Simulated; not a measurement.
Single-point calculation of B2P

- system: B2P (6 atoms in the cell)
- method: DFT PBE, scalar-relativistic, plane waves, PAW, no spin polarisation

The structure was made by swapping elements on the sites of another compound; it need not be a known phase. It belongs to a series of runs on one base structure; here: Cr2B type (I4/mcm, No. 140). Figures and captions count atoms from 1; the log counts them from 0 in places.

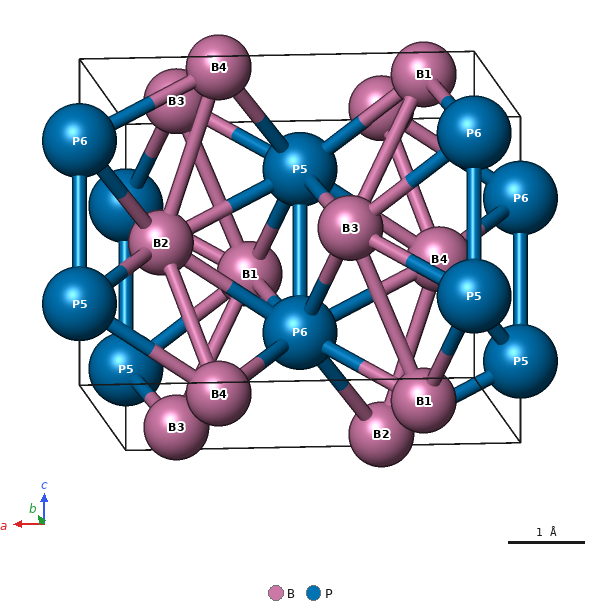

**Figure 1.** The input geometry (ball-and-stick view of the cell 2 times as large as that of the calculation, set on its symmetry axes, seen at an oblique angle; atoms are numbered from 1 in the order of the input).

Summary

- outcome: converged
- space group (tolerance 0.01 Å): I4/mcm (140)
- electrons treated: 22
- free energy: −2123.8592 eV
- Fermi energy: 10.211 eV
- gap on the k-point mesh: none (metallic)
- pressure: −6.77 GPa
- largest force (length of the vector): 0.491 eV/Å
- hardware: 1 thread of Arm Neoverse V1, 24 GiB of memory available, shared host
- wall time: 2.1 s
- peak memory: 0.31 GiB

The input
```yaml
crystal:
  lattice:
    - [-2.6389831911, 2.6389831911, 2.196692662]
    - [2.6389831911, -2.6389831911, 2.196692662]
    - [2.6389831911, 2.6389831911, -2.196692662]
  atoms:
    - { symbol: B, position: [0.667, 0.167, 0.834] }
    - { symbol: B, position: [0.167, 0.333, 0.5] }
    - { symbol: B, position: [0.333, 0.833, 0.166] }
    - { symbol: B, position: [0.833, 0.667, 0.5] }
    - { symbol: P, position: [0.25, 0.25, 0.0] }
    - { symbol: P, position: [0.75, 0.75, 0.0] }
basis:
  ecutwfc: 420
kpoints:
  mp_grid: { grid: [6, 6, 6] }
hamiltonian:
  xc: pbe
scf:
  occupations: { method: gaussian, width: 0.1 }
  lower_state_search: "off"
output:
  forces: true
  stress: true
  eigenvalues: true
```

Command:
```bash
dft run input.yaml --threads 1 --pin off --max-ram 2560MiB --backend cpu --events-out ev --progress --plain --runs-dir out
```

Output
```
Engine: dft, aarch64-unknown-linux-gnu
Pseudopotentials: kind: paw
Pseudopotential: B, paw, valence charge 3, recommended cutoff 420 eV (normal), B.paw
Pseudopotential: P, paw, valence charge 5, recommended cutoff 420 eV (normal), P.paw
Functional definition: PBE
  parameter kappa = 0.804
  parameter beta = 0.06672455060314922
  exchange = pbe_x(kappa = kappa, mu = beta*pi^2/3)
  correlation = pbe_c(beta = beta)
Crystal: 6 atoms, lattice volume = 61.193 Å³
Basis set: ecut = 420 eV, 1191 PW (Γ), exchange–correlation on 60×60×60 points (8 copies of the dense FFT grid, shifted against one another)
Bands: 17, of which v1, the nominal top of the filled ones, is band 11 counted from 1 (10 counted from 0)
Symmetry: 16 space group operations
Space group: I4/mcm (ITA 140), of the structure as read, at distance tolerance 3.9e-5 Å
k-points: 30 of 216
Non-local potential: B, projectors of the file, l = 0: 2, l = 1: 2, l = 2: 1
Non-local potential: P, projectors of the file, l = 0: 2, l = 1: 2, l = 2: 2
PAW form: soft (Blöchl's): semilocal exchange-correlation on the pseudo side does not see the compensation charge
PAW one-centre angular grid: B, 110 points (default); XC on 64 Gauss nodes
PAW one-centre angular grid: P, 110 points (default); XC on 64 Gauss nodes
Initial density: superposition of atomic densities (neutral atoms: chi_scale 0, normalization atom), corrected by the library's trained network
Initial wavefunctions: pseudopotential atomic-orbital guess
Functional: x = pbe(κ = 0.804, μ = 0.2195149727645171), c = pbe(β = 0.06672455060314922)
SCF iter   1: F=—  HF=-2123.870654 eV  |F-HF|=—  |Δ(HF+E_count)|=         —  Δρ=5.76e-3  dr2=4.22e-2  ethr=1.77e-3  ⟨swp⟩=5.1  Hψ=2938  notcnv=0
preconditioner: auto → none  [insulator: Δε(μ)=0.130 eV  Ē_g=8.982 eV  σ=0.100 eV  W_gap=0.63  n_scr=12 (ndim 8)  ℏωp=22.3 eV  f_vac=0.000  D(μ)=1.59/eV (n_scr^D=12)  ε∞_Penn≈7.1]
SCF iter   2: F=—  HF=-2123.858847 eV  |F-HF|=—  |Δ(HF+E_count)|=   1.18e-2  Δρ=1.76e-3  dr2=9.43e-4  ethr=1.92e-4  ⟨swp⟩=2.3  Hψ=913  notcnv=0
SCF iter   3: F=—  HF=-2123.859061 eV  |F-HF|=—  |Δ(HF+E_count)|=   2.14e-4  Δρ=7.62e-4  dr2=1.56e-4  ethr=4.28e-6  ⟨swp⟩=1.4  Hψ=526  notcnv=0
SCF iter   4: F=—  HF=-2123.859149 eV  |F-HF|=—  |Δ(HF+E_count)|=   8.79e-5  Δρ=5.64e-5  dr2=6.25e-7  ethr=7.07e-7  ⟨swp⟩=2.1  Hψ=788  notcnv=0
SCF iter   5: F=—  HF=-2123.859171 eV  |F-HF|=—  |Δ(HF+E_count)|=   2.24e-5  Δρ=1.43e-5  dr2=3.87e-8  ethr=2.84e-9  ⟨swp⟩=2.6  Hψ=818  notcnv=0
SCF iter   6: F=-2123.859171 eV  HF=-2123.859171 eV  |F-HF|=2.50e-11  |Δ(HF+E_count)|=   6.71e-8  Δρ=2.82e-7  dr2=2.57e-11  ethr=1.76e-10  ⟨swp⟩=5.6  Hψ=2527  notcnv=0
SCF 1 converged in 6 iterations: F = -2123.859171 eV  dr2 = 2.57e-11
  greatest PAW one-centre occupation: 0.786 electrons in one spin orbital (limit 2), on the P atom at site 5 (counted from 0), in its partial waves of l = 0
SCF converged after 6 iterations
Free energy (F): -2123.859171 eV
Harris-Foulkes:  -2123.859171 eV  (|F-HF|=2.50e-11)
Internal energy: -2123.852354 eV  (E = F + TS)
E sigma→0 (E₀):  -2123.855763 eV
Entropy (-TS):   -0.006817 eV (-1.136 meV/atom)
Fermi energy:    10.211189 eV
--- Per-component energies (eV) ---
  E_band       = 79.932717
  E_kinetic    = 311.373112
  E_local      = -118.835136  (includes V_loc(G=0)·N_el)
  E_nonlocal   = 119.134983
  E_hartree    = 30.419976
  E_xc         = -246.792434
  E_vxc        = -268.418004  (∫ρ·V_xc dr)
  E_paw        = -1451.230963  (= ΣΔE_a)
  E_vpaw       = -24.162168  (= ΣTr[D̂ρ^β])
  E_aug_tail   = 0.000002  (compensation charges beyond the density's cutoff)
  E_ewald      = -767.921895
  E_smearing   = -0.006817  (= −TS)
  E_closure    = -0.000000  (closes the sum)
  Σ components = -2123.859171   (vs F -2123.859171, Δ=0.00e0)
--- Forces (eV/Å), atoms counted from 1 ---
  atom   1  B     -0.34723789    -0.34723789     0.00000000
  atom   2  B      0.34723789    -0.34723789     0.00000000
  atom   3  B      0.34723789     0.34723789     0.00000000
  atom   4  B     -0.34723789     0.34723789     0.00000000
  atom   5  P     -0.00000000    -0.00000000     0.00000000
  atom   6  P      0.00000000     0.00000000     0.00000000
  max |Σ_I F_I| component: 1.08e-16 eV/Å
--- Stress (GPa, compression-positive) ---
      -16.907362       0.000000      -0.000000
        0.000000     -16.907362       0.000000
       -0.000000       0.000000      13.511657
  P = ⅓ Tr σ = -6.7677 GPa (-67.677 kbar)
--- Band table (eV; the first three rows and the last of 30) ---
  k-point 0: bands = ["-6.8887", "1.0383", "2.7761", "2.7761", "3.1355", "4.5488", "4.7464", "5.3469", "5.3469", "6.4701", "6.4701", "8.4676", "9.6649", "11.6457", "12.4611", "14.1869", "14.1869"]
  k-point 1: bands = ["-6.7126", "0.8864", "0.9433", "2.5305", "2.9148", "4.8764", "5.0577", "6.0024", "6.4621", "6.9202", "7.0210", "9.3092", "10.4106", "10.4975", "11.0087", "15.0778", "15.4341"]
  k-point 2: bands = ["-6.2808", "-0.9175", "0.6259", "1.8462", "3.2371", "4.6149", "5.4073", "5.6005", "8.2668", "8.4211", "8.6518", "9.2017", "10.9018", "11.0839", "12.1438", "14.2088", "14.6285"]
  k-point 29: bands = ["-5.1656", "-0.6087", "-0.6087", "-0.1070", "0.2536", "2.6278", "9.1829", "9.1829", "9.7797", "9.8033", "9.8033", "10.0174", "11.1351", "12.2365", "12.9604", "15.3212", "15.3465"]
```

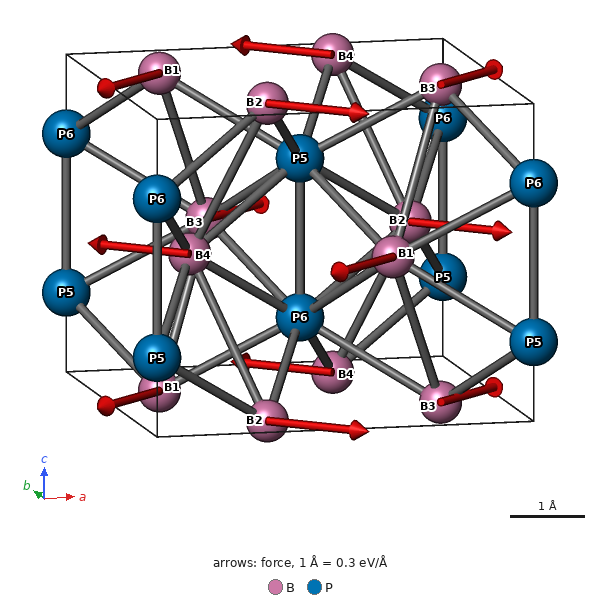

**Figure 2.** Forces on the atoms as red arrows (ball-and-stick view of the cell 2 times as large as that of the calculation, set on its symmetry axes, seen slightly off an axis; atoms are numbered from 1 in the order of the input). The largest act on all 4 B atoms (0.49 eV/Å). The geometry is not a stationary point of this energy.
